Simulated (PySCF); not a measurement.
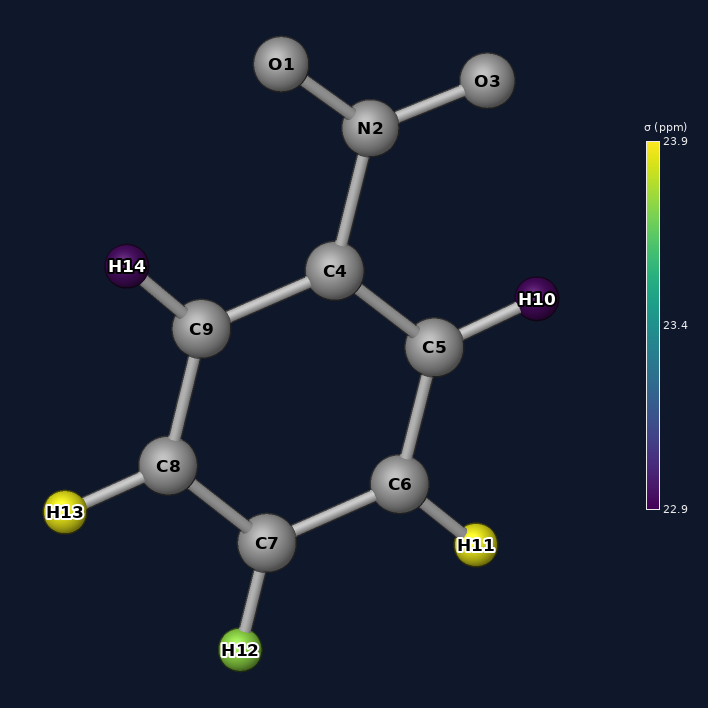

Atoms are coloured by their isotropic NMR shieldings (H only, the others grey). The geometry was computed by an optimisation with GFN2-xTB. No frequency run is at hand to confirm it as a minimum. Method: GIAO PBE0/pcSseg-1 NMR shielding, non-relativistic, gas phase (PySCF 2.14.0).

### Which H atom is the most shielded (lowest chemical shift)?

H11, H13 (23.86 ppm).

### Which H atom is the least shielded (highest chemical shift)?

H10, H14 (22.92 to 22.93 ppm).

### How wide is the range of H shifts?

0.94 ppm.

List the isotropic NMR shieldings of the H atoms.

```csv
atom,σ (ppm)
H10,22.92
H11,23.86
H12,23.73
H13,23.86
H14,22.93
```

Timing: the PBE0/pcSseg-1 NMR shielding run behind this (14 atoms in its input) needed 21 s of wall time on one thread (processor not recorded).
